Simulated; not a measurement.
# SrAlH3 (Pm-3m): a soft mode frozen in

Aim: this structure of SrAlH3 (Pm-3m) is to be tested for unstable modes, and one is followed downhill.

Method: DFT PBEsol, scalar-relativistic, plane waves, PAW; PAW set soft_1.

**1. The starting structure**

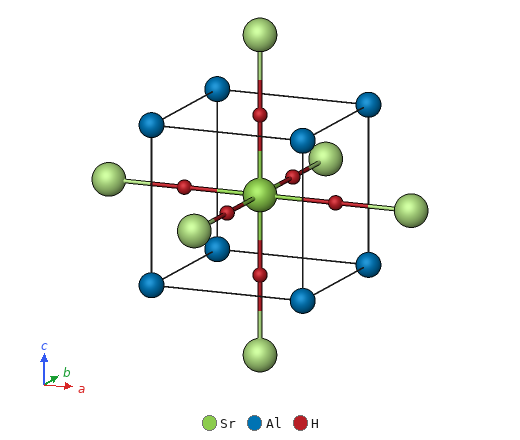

The starting structure, seen slightly off an axis (strontium green, aluminium blue, hydrogen red). Some periodic images of atoms are drawn too.

Coordinates:

```cif
data_structure
_symmetry_space_group_name_H-M 'P 1'
_symmetry_Int_Tables_number 1
_cell_length_a 4.4956
_cell_length_b 4.4956
_cell_length_c 4.4956
_cell_angle_alpha 90.000
_cell_angle_beta 90.000
_cell_angle_gamma 90.000
_cell_volume 90.86
loop_
_atom_site_label
_atom_site_type_symbol
_atom_site_fract_x
_atom_site_fract_y
_atom_site_fract_z
_atom_site_occupancy
Sr1 Sr 0.50000 0.50000 0.50000 1
Al2 Al 0.00000 0.00000 0.00000 1
H3 H 0.00000 0.50000 0.50000 1
H4 H 0.50000 0.50000 0.00000 1
H5 H 0.50000 0.00000 0.50000 1
```

**2. The dispersion**

The cell comes from relaxations at this level that are not shown. Stability and thermal properties need the whole zone. Linear response on a 4×4×4 q mesh gives force constants as far as a supercell of that size would.

Contents of input.yaml:

```yaml
crystal:
  lattice:
    - [4.4956135358, 0.0, 0.0]
    - [0.0, 4.4956135358, 0.0]
    - [0.0, 0.0, 4.4956135358]
  atoms:
    - { symbol: Sr, position: [0.5, 0.5, 0.5] }
    - { symbol: Al, position: [0.0, 0.0, 0.0] }
    - { symbol: H, position: [0.0, 0.5, 0.5] }
    - { symbol: H, position: [0.5, 0.5, 0.0] }
    - { symbol: H, position: [0.5, 0.0, 0.5] }
kpoints:
  mp_grid: { grid: [8, 8, 8] }
hamiltonian:
  xc: pbesol
  pseudopotentials: { kind: paw, paw: { folder: soft_1 }, xc_functional: pbe }
scf:
  occupations: { method: methfessel_paxton, width: 0.2 }
output:
  eigenvalues: true
phonons:
  method: dfpt
  qmesh: [4, 4, 4]
  temperatures: { t_max: 1000, t_step: 50 }
  qpath:
    path:
      - [[0.0, 0.0, 0.0], [0.0, 0.5, 0.0], [0.5, 0.5, 0.0], [0.0, 0.0, 0.0], [0.5, 0.5, 0.5], [0.0, 0.5, 0.0]]
      - [[0.5, 0.5, 0.5], [0.5, 0.5, 0.0]]
    npoints: 10
```

Command:

```console
$ dft run input.yaml --threads 4 --pin off --max-ram 10240MiB --backend cpu --events-out ev --progress --plain --runs-dir out
```

Numbers of over 12 decimals in the logs are rounded to 6 here.

The log of the run:

```text
Engine: dft, aarch64-unknown-linux-gnu
Pseudopotentials: kind: paw
Pseudopotential: Sr, paw, valence charge 10, recommended cutoff 420 eV (normal), soft_1/Sr.paw
Pseudopotential: Al, paw, valence charge 3, recommended cutoff 420 eV (normal), soft_1/Al.paw
Pseudopotential: H, paw, valence charge 1, recommended cutoff 420 eV (normal), soft_1/H.paw
Functional definition: PBEsol
  exchange = pbesol_x
  correlation = pbesol_c
Crystal: 5 atoms, lattice volume = 90.859 Å³
Basis set: ecut = 420 eV, 1791 PW (Γ), exchange–correlation on 64×64×64 points (8 copies of the dense FFT grid, shifted against one another)
Bands: 13, of which v1, the nominal top of the filled ones, is band 8 counted from 1 (7 counted from 0)
Symmetry: 48 space group operations
k-points: 35 of 512
Non-local potential: Sr, projectors of the file, l = 0: 3, l = 1: 2, l = 2: 2
Non-local potential: Al, projectors of the file, l = 0: 2, l = 1: 2, l = 2: 1
Non-local potential: H, projectors of the file, l = 0: 2, l = 1: 1
PAW form: soft (Blöchl's): semilocal exchange-correlation on the pseudo side does not see the compensation charge
PAW frozen core: Sr, regenerated for the run's functional, and the local potential with it (the file was generated under x = pbe(κ = 0.804, μ = 0.219515), c = pbe(β = 0.066725))
PAW frozen core: Al, regenerated for the run's functional, and the local potential with it (the file was generated under x = pbe(κ = 0.804, μ = 0.219515), c = pbe(β = 0.066725))
PAW one-centre angular grid: Sr, 110 points (default); XC on 64 Gauss nodes
PAW one-centre angular grid: Al, 110 points (default); XC on 64 Gauss nodes
PAW one-centre angular grid: H, 110 points (default); XC on 64 Gauss nodes
Initial density: superposition of atomic densities (chi_scale 0.1, normalization cell, long waves kept (reshape's long-wave potential 0.00 eV rms))
Initial wavefunctions: pseudopotential atomic-orbital guess
Functional: x = pbesol(κ = 0.804, μ = 0.123457), c = pbesol(β = 0.046)
SCF iter   1: F=—  HF=-4064.007231 eV  |F-HF|=—  |Δ(HF+E_count)|=         —  Δρ=5.72e-2  dr2=5.26e0  ethr=3.10e-3  ⟨swp⟩=7.8  Hψ=3656  notcnv=0
preconditioner: auto → Kerker (q_TF=auto, 2.043 Å⁻¹)  [metal: Δε(μ)=0.049 eV  Ē_g=6.432 eV  σ=0.200 eV  W_gap=0.21  n_scr=18 (ndim 8)  ℏωp=11.0 eV  f_vac=0.000  D(μ)=0.05/eV (n_scr^D=0)]
SCF iter   2: F=—  HF=-4062.729870 eV  |F-HF|=—  |Δ(HF+E_count)|=    1.28e0  S|Δr|=    0.00e0  Δρ=2.86e-2  dr2=1.87e0  ethr=3.10e-3  ⟨swp⟩=2.8  Hψ=1026  notcnv=0  defer=25
preconditioner: auto → Resta (q_TF=auto, 2.043 Å⁻¹)  ε∞=4.3  [insulator: Δε(μ)=0.224 eV  Ē_g=6.094 eV  σ=0.200 eV  W_gap=0.67  n_scr=18 (ndim 8)  ℏωp=11.0 eV  f_vac=0.000  D(μ)=0.06/eV (n_scr^D=0)  ε∞_Penn≈4.3]
SCF iter   3: F=—  HF=-4062.085451 eV  |F-HF|=—  |Δ(HF+E_count)|=   6.44e-1  S|Δr|=    0.00e0  Δρ=7.95e-3  dr2=4.28e-2  ethr=3.10e-3  ⟨swp⟩=3.1  Hψ=870  notcnv=0  defer=25
SCF iter   4: F=—  HF=-4062.076874 eV  |F-HF|=—  |Δ(HF+E_count)|=   8.58e-3  S|Δr|=    0.00e0  Δρ=1.89e-3  dr2=9.15e-3  ethr=2.67e-4  ⟨swp⟩=2.6  Hψ=876  notcnv=0  defer=26
SCF iter   5: F=—  HF=-4062.074389 eV  |F-HF|=—  |Δ(HF+E_count)|=   2.48e-3  S|Δr|=    0.00e0  Δρ=4.19e-4  dr2=2.83e-4  ethr=5.72e-5  ⟨swp⟩=2.0  Hψ=549  notcnv=0  defer=26
SCF iter   6: F=—  HF=-4062.074343 eV  |F-HF|=—  |Δ(HF+E_count)|=   4.67e-5  S|Δr|=    0.00e0  Δρ=5.95e-5  dr2=6.25e-6  ethr=1.77e-6  ⟨swp⟩=2.0  Hψ=558  notcnv=0  defer=26
SCF iter   7: F=—  HF=-4062.074349 eV  |F-HF|=—  |Δ(HF+E_count)|=   6.16e-6  S|Δr|=    0.00e0  Δρ=2.19e-5  dr2=8.07e-7  ethr=3.91e-8  ⟨swp⟩=2.4  Hψ=691  notcnv=0  defer=26
SCF iter   8: F=—  HF=-4062.074346 eV  |F-HF|=—  |Δ(HF+E_count)|=   2.79e-6  S|Δr|=    0.00e0  Δρ=2.85e-6  dr2=1.39e-8  ethr=5.04e-9  ⟨swp⟩=2.2  Hψ=539  notcnv=0  defer=26
SCF iter   9: F=—  HF=-4062.074346 eV  |F-HF|=—  |Δ(HF+E_count)|=   4.98e-9  S|Δr|=    0.00e0  Δρ=4.45e-7  dr2=5.91e-11  ethr=8.69e-11  ⟨swp⟩=2.1  Hψ=614  notcnv=0  defer=26
SCF iter  10: F=-4062.074346 eV  HF=-4062.074346 eV  |F-HF|=2.27e-12  |Δ(HF+E_count)|=  7.09e-11  S|Δr|=    0.00e0  Δρ=7.25e-8  dr2=5.72e-12  ethr=1.00e-12  ⟨swp⟩=14.0  Hψ=3519  notcnv=0
SCF 1 converged in 10 iterations: F = -4062.074346 eV  dr2 = 5.72e-12
  greatest PAW one-centre occupation: 0.987 electrons in one spin orbital (limit 2), on the Sr atom at site 0 (counted from 0), in its partial waves of l = 0
Initial density: read from a saved state, or passed on in memory by an earlier SCF of this step, an earlier step, the calling program or the single point that the run made first
iter 1 solved again at ethr=3.14e-7 eV; its pass at ethr=3.10e-3 eV (dr2=5.02e-5 eV) is discarded
SCF iter   1: F=—  HF=-4062.074344 eV  |F-HF|=—  |Δ(HF+E_count)|=         —  Δρ=5.08e-7  dr2=1.82e-10  ethr=3.14e-7  ⟨swp⟩=3.9  Hψ=5147  notcnv=0
eigensolver tolerance schedule: the retry pair's looser diagonalisation over-reported the residual by 276157.94 of it (diagonalisation noise at an unbounded share of the residual, at the tolerance the schedule requests for it); recorded, not acted on — ethr = c·dr2/N_el stays at c = 1.0e-1
preconditioner: auto → Resta (q_TF=auto, 2.043 Å⁻¹)  ε∞=4.6  [insulator: Δε(μ)=0.142 eV  Ē_g=5.834 eV  σ=0.200 eV  W_gap=0.56  n_scr=18 (ndim 8)  ℏωp=11.0 eV  f_vac=0.000  D(μ)=0.31/eV (n_scr^D=0)  ε∞_Penn≈4.6]
SCF iter   2: F=—  HF=-4062.074346 eV  |F-HF|=—  |Δ(HF+E_count)|=   1.85e-6  S|Δr|=    0.00e0  Δρ=2.54e-7  dr2=3.78e-11  ethr=1.14e-12  ⟨swp⟩=4.7  Hψ=1331  notcnv=0
SCF iter   3: F=—  HF=-4062.074346 eV  |F-HF|=—  |Δ(HF+E_count)|=  1.82e-12  S|Δr|=    0.00e0  Δρ=1.63e-7  dr2=1.60e-11  ethr=1.00e-12  ⟨swp⟩=5.4  Hψ=1779  notcnv=0
SCF iter   4: F=-4062.074346 eV  HF=-4062.074346 eV  |F-HF|=1.36e-12  |Δ(HF+E_count)|=  9.55e-12  S|Δr|=    0.00e0  Δρ=5.01e-8  dr2=1.70e-12  ethr=1.00e-12  ⟨swp⟩=2.5  Hψ=881  notcnv=0
SCF 2 converged in 4 iterations: F = -4062.074346 eV  dr2 = 1.70e-12
phonons: the bands overlap, so this run is a metal and interpolates without the dipole-dipole term. If the crystal is really an insulator or semiconductor, its LO-TO splitting is missing
NSCF: frozen V_eff on 35 k-points
NSCF: frozen V_eff on 125 k-points
DFPT response loops at q = (0, 0, 0) (fractional): preconditioner auto → Kerker (q_TF=auto, 2.043 Å⁻¹) (partly filled bands, converged f_vac=0.000); β = 1.00, the filter's whole step (`scf.mixing.beta` (0.50) is not read by the response loops under this deck's `scf.mixing.preconditioner`; to damp them name `kerker` or `kerker_dos`, under which they read `scf.mixing.beta`, and type it under 1.00, their step now; both keys bind the ground state too); Broyden in place of MSR1
NSCF: frozen V_eff on 400 k-points
DFPT response loops at q = (0, 0, 0.25) (fractional): mixed as the last ones told, above
NSCF: frozen V_eff on 250 k-points
DFPT response loops at q = (0, 0, -0.5) (fractional): mixed as the last ones told, above
NSCF: frozen V_eff on 640 k-points
DFPT response loops at q = (0, 0.25, 0.25) (fractional): mixed as the last ones told, above
NSCF: frozen V_eff on 400 k-points
DFPT response loops at q = (0, 0.25, -0.5) (fractional): mixed as the last ones told, above
NSCF: frozen V_eff on 250 k-points
DFPT response loops at q = (0, -0.5, -0.5) (fractional): mixed as the last ones told, above
NSCF: frozen V_eff on 1024 k-points
DFPT response loops at q = (0.25, 0.25, 0.25) (fractional): mixed as the last ones told, above
NSCF: frozen V_eff on 640 k-points
DFPT response loops at q = (0.25, 0.25, -0.5) (fractional): mixed as the last ones told, above
NSCF: frozen V_eff on 400 k-points
DFPT response loops at q = (0.25, -0.5, -0.5) (fractional): mixed as the last ones told, above
NSCF: frozen V_eff on 250 k-points
DFPT response loops at q = (-0.5, -0.5, -0.5) (fractional): mixed as the last ones told, above
SCF converged after 10 iterations
Stability not checked: this state was not tested for a lower state beside it, because cold or Methfessel-Paxton smearing, or corrected tetrahedra, fill the levels in a way that the test cannot read (fill_not_monotonic; see scf.lower_state_search)
Free energy (F): -4062.074346 eV
Harris-Foulkes:  -4062.074346 eV  (|F-HF|=2.27e-12)
Internal energy: -4062.075336 eV  (E = F + TS)
E sigma→0 (E₀):  -4062.074594 eV
Entropy (-TS):   0.000991 eV (0.198 meV/atom)
Fermi energy:    2.811716 eV
Step filling:    the computed levels leave a gap of 0.1422 eV = 0.7 smearing widths at the electron count; against every level under it full and every level over it empty, smearing changes F+E_penalty+E_count by +0.604 meV and its σ→0 estimate by +0.356 meV
--- Per-component energies (eV) ---
  E_band       = -134.606297
  E_kinetic    = 288.596783
  E_local      = -890.089985  (includes V_loc(G=0)·N_el)
  E_nonlocal   = 247.415784
  E_hartree    = 240.560359
  E_xc         = -233.166109
  E_vxc        = -213.304453  (∫ρ·V_xc dr)
  E_paw        = -3097.948180  (= ΣΔE_a)
  E_vpaw       = -48.342420  (= ΣTr[D̂ρ^β])
  E_aug_tail   = -0.002764  (compensation charges beyond the density's cutoff)
  E_ewald      = -617.594712
  E_core_change = 0.153487  (= ΣΔE_core)
  E_smearing   = 0.000991  (= −TS)
  E_closure    = -0.000000  (closes the sum)
  Σ components = -4062.074346   (vs F -4062.074346, Δ=0.00e0)
--- Band table (eV; the first three rows and the last of 35) ---
  k-point 0: bands = [... 4 lower, -3.0198, 0.7202, 0.7202, 2.7485, 5.0527, 5.0527, 5.0527, 8.7194, ... 1 higher]
  k-point 1: bands = [... 4 lower, -2.8945, 0.7115, 0.7486, 2.4747, 5.0367, 5.0367, 5.3855, 8.6971, ... 1 higher]
  k-point 2: bands = [... 4 lower, -2.5352, 0.3797, 0.8199, 2.3683, 4.9926, 4.9926, 5.9379, 8.7326, ... 1 higher]
  k-point 34: bands = [... 4 lower, 0.0213, 1.8419, 1.8419, 1.8419, 2.6901, 2.6901, 2.6901, 8.6194, ... 1 higher]
--- Phonons (Γ-DFPT): 4 representative perturbations + reference (Σ response iterations 12) ---
  ASR residual: 1.639e-4 → 0.000e0 eV/Å²; symmetrization residual: 7.215e-8 eV/Å²
  ASR residual per site (eV/Å²): 1.64e-4 1.82e-5 2.68e-5 2.68e-5 2.68e-5
  Γ frequencies (cm⁻¹): -603.98 -603.98 -603.98 -505.00 -505.00 -505.00 0.00 0.00 0.00 101.58 101.58 101.58 1383.05 1383.05 1383.05
--- Phonons (arbitrary-q DFPT): 10 irreducible q on the 4×4×4 mesh ---
  q = [0.0000, 0.0000, 0.0000] (star 1, of the zone-centre solve; hermiticity 2.06e-8, symmetrization 1.46e-14): -603.98 -603.98 -603.98 -505.00 -505.00 -505.00 -0.00 0.00 0.00 101.58 101.58 101.58 1383.05 1383.05 1383.05
  q = [0.0000, 0.0000, 0.2500] (star 6, 9 solved perturbations in 1560 linear systems a pass and spin channel, the states on 200 of 512 k-point pairs; hermiticity 4.32e-8, symmetrization 4.41e-13): -533.24 -533.24 -487.58 -470.62 -470.62 -126.85 25.44 25.44 76.13 92.46 92.46 182.76 1383.12 1383.12 1402.50
  q = [0.0000, 0.0000, -0.5000] (star 3, 9 solved perturbations in 975 linear systems a pass and spin channel, the states on 125 of 512 k-point pairs; hermiticity 2.56e-8, symmetrization 1.80e-9): -469.54 -469.54 -461.46 -428.68 -428.68 50.30 50.30 55.23 65.92 65.92 115.15 299.43 1383.18 1383.18 1421.25
  q = [0.0000, 0.2500, 0.2500] (star 12, 9 solved perturbations in 2460 linear systems a pass and spin channel, the states on 320 of 512 k-point pairs; hermiticity 5.03e-8, symmetrization 6.10e-14): -632.55 -529.65 -490.22 -440.03 -439.82 11.14 50.77 71.52 74.03 105.78 126.62 262.03 1383.14 1387.79 1415.86
  q = [0.0000, 0.2500, -0.5000] (star 12, 15 solved perturbations on 200 of 512 k-point pairs; hermiticity 1.03e-7, symmetrization 7.09e-9): -562.64 -548.85 -533.38 -435.25 -409.87 -45.86 50.63 68.50 80.75 123.22 146.17 283.37 1383.16 1389.71 1429.43
  q = [0.0000, -0.5000, -0.5000] (star 3, 9 solved perturbations in 975 linear systems a pass and spin channel, the states on 125 of 512 k-point pairs; hermiticity 5.26e-8, symmetrization 4.28e-15): -742.35 -742.35 -565.38 -392.41 -392.41 -102.94 51.14 78.20 78.20 154.62 154.62 299.72 1383.16 1395.13 1442.61
  q = [0.2500, 0.2500, 0.2500] (star 8, 4 solved perturbations in 1376 linear systems a pass and spin channel, the states on 512 of 512 k-point pairs; hermiticity 4.18e-8, symmetrization 1.07e-13): -562.35 -562.35 -552.03 -440.44 -440.44 -121.54 100.50 100.50 106.79 125.27 125.27 224.13 1387.97 1387.97 1423.67
  q = [0.2500, 0.2500, -0.5000] (star 12, 9 solved perturbations in 2460 linear systems a pass and spin channel, the states on 320 of 512 k-point pairs; hermiticity 4.32e-8, symmetrization 4.73e-9): -542.37 -538.32 -499.84 -493.86 -477.18 -205.63 103.93 112.78 130.59 133.58 143.80 196.93 1388.04 1391.62 1435.55
  q = [0.2500, -0.5000, -0.5000] (star 6, 9 solved perturbations in 1560 linear systems a pass and spin channel, the states on 200 of 512 k-point pairs; hermiticity 3.90e-8, symmetrization 2.98e-14): -602.35 -602.35 -550.26 -453.67 -453.67 -314.77 112.98 138.35 138.35 154.75 154.75 182.04 1390.17 1397.23 1445.64
  q = [-0.5000, -0.5000, -0.5000] (star 1, 4 solved perturbations in 350 linear systems a pass and spin channel, the states on 125 of 512 k-point pairs; hermiticity 3.83e-9, symmetrization 1.97e-13): -531.42 -531.42 -531.42 -523.34 -523.34 -523.34 149.36 149.36 149.36 157.48 157.48 157.48 1400.00 1400.00 1451.18
  sum rule: each row above includes the acoustic sum rule's correction from the zone centre's row sums; it moved no ω² by more than (2.69 cm⁻¹)²
  mesh force constants: q→R imaginary residual 9.13e-19; ASR residual 1.639e-4 → 0.000e0 eV/Å²; symmetrization residual 4.441e-15 eV/Å²
  interpolated dispersion: 62 rows × 15 modes
  density of states and harmonic sums: on the 16×16×16 q-mesh, interpolated from the force constants of a 4×4×4 supercell (no non-analytic term)
  largest difference from the sums on the solved wave vectors: F 2.38e-2 eV, S 2.61e-5 and C_V 3.07e-6 eV/K
  zero-point energy: 0.306883 eV/cell   skipped modes (ω ≤ 0): 965, of them read as no rigid motion or as one in doubt: 962 (5.840e0 modes/cell left out, lowest -742.35 cm⁻¹)   left out of the sums: 3.89e-1 of the cell's modes: C_V's classical limit lies that fraction below 3 k_B per atom; for a crystal, a wire or a layer, F and S can be off by more, and a phonons.interpolated_qmesh denser along its periods is the remedy for the sampling
```

Elapsed: 5.7 min, on 4 threads of Arm Neoverse V1, shared host; peak memory 1.4 GiB; 22 min of CPU time.

In the SCF lines HF is the Harris–Foulkes energy and dr2 the Hartree energy of the density residual, in eV; the loop may stop once dr2 is under the threshold and the program's other checks hold. Hψ counts applications of the Hamiltonian.

Numbers from this step:

```yaml
volume_per_atom: 18.17 Å³
gap_on_the_k_mesh: 0 eV
sum_rule_residual_before_enforcement: 1.64e-4 eV/Å²
lowest_frequency_on_the_path: -742.3 cm⁻¹
point_group: m-3m
highest_frequency_on_the_path_or_at_a_solved_wavevector: 1451 cm⁻¹
highest_optical_mode_at_the_zone_centre_no_lo_to_term: 1383 cm⁻¹
lowest_optical_zone_centre_mode: -604.0 cm⁻¹
lowest_mode_on_the_q_mesh_acoustic_modes_at_gamma_apart: -742.4 cm⁻¹
```

Frequencies (cm⁻¹) solved at each irreducible wavevector; negative means imaginary. Frequencies by wavevector, by row:

```
q in reciprocal lattice units  star  mode 1  mode 2  mode 3  mode 4  mode 13  mode 14  mode 15
                        0 0 0     1    -604    -604    -604    -505     1383     1383     1383
                     0 0 0.25     6  -533.2  -533.2  -487.6  -470.6     1383     1383     1402
                     0 0 -0.5     3  -469.5  -469.5  -461.5  -428.7     1383     1383     1421
                  0 0.25 0.25    12  -632.5  -529.6  -490.2    -440     1383     1388     1416
                  0 0.25 -0.5    12  -562.6  -548.9  -533.4  -435.2     1383     1390     1429
                  0 -0.5 -0.5     3  -742.4  -742.4  -565.4  -392.4     1383     1395     1443
               0.25 0.25 0.25     8  -562.4  -562.4    -552  -440.4     1388     1388     1424
               0.25 0.25 -0.5    12  -542.4  -538.3  -499.8  -493.9     1388     1392     1436
               0.25 -0.5 -0.5     6  -602.4  -602.4  -550.3  -453.7     1390     1397     1446
               -0.5 -0.5 -0.5     1  -531.4  -531.4  -531.4  -523.3     1400     1400     1451
```

Interpolated from a 4×4×4 q mesh. Phonon branches along the path, in cm⁻¹:

```
    point  branch 1  branch 2  branch 3  branch 4  branch 12  branch 13  branch 14  branch 15
        Γ      -604      -604      -604      -505        102       1383       1383       1383
        X      -470      -470      -462      -429        299       1383       1383       1421
        M      -742      -742      -565      -392        300       1383       1395       1443
        Γ      -604      -604      -604      -505        102       1383       1383       1383
        R      -531      -531      -531      -523        158       1400       1400       1451
        X      -470      -470      -462      -429        299       1383       1383       1421
jump to R      -531      -531      -531      -523        158       1400       1400       1451
        M      -742      -742      -565      -392        300       1383       1395       1443
```

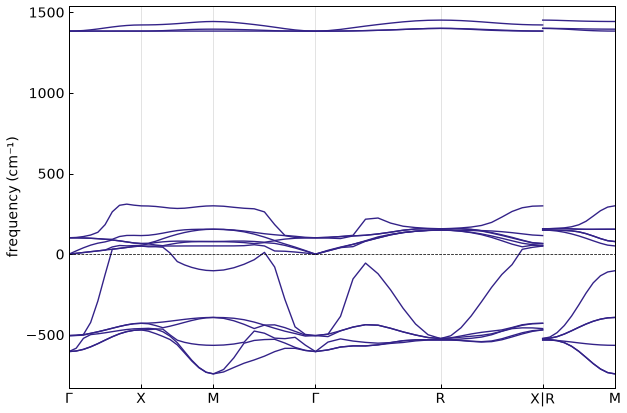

Phonon branches along the path.

Symmetry leaves 10 wavevectors to solve. The lowest mode among them, the acoustic zeros apart, lies at q = (0, -0.5, -0.5) and is imaginary, 742.4i cm⁻¹, so the energy falls along it.

[end of part 1 of 4]

[Logs are printed without paths, hosts, clocks, repeated set-up lines and the standing remarks that a program may print on its own settings, such as how far it seeks lower states.]

[Hosts, paths, dates, database ids (printed as entryN), source tags and the programs' standing remarks are cut or masked in the printed files.]
